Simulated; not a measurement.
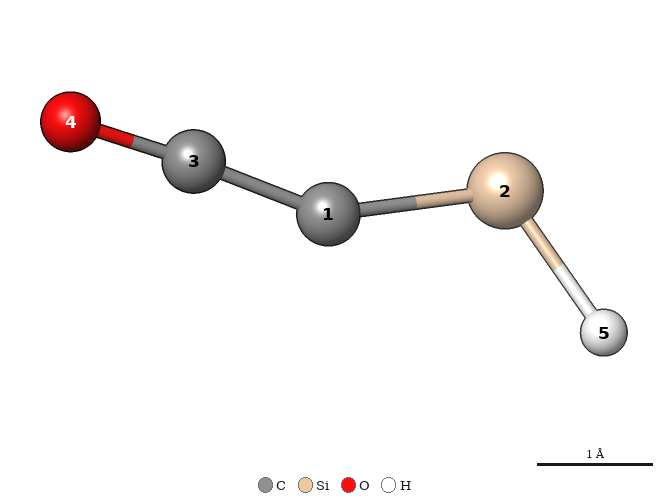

Orthographic view with a scale bar. Charge 0, doublet. The computed structure is the end point of a PBE0-D4/def2-TZVP optimisation. No frequency run is at hand to confirm it as a minimum.

Give an XYZ file in the frame of the picture: x to the right, y up, z towards the viewer, origin at the mean of the atomic positions.

```xyz
5
C2HOSi
C   -0.10  -0.09   0.07
Si   1.43   0.12  -0.59
C   -1.28   0.37   0.36
O   -2.35   0.72   0.65
H    2.29  -1.12  -0.48
```

Cost: the PBE0-D4/def2-TZVP run behind this (5 atoms in its input) took 27 s of wall time on 2 threads of AMD EPYC 7R43. The host was shared with other jobs. The program was a development build.
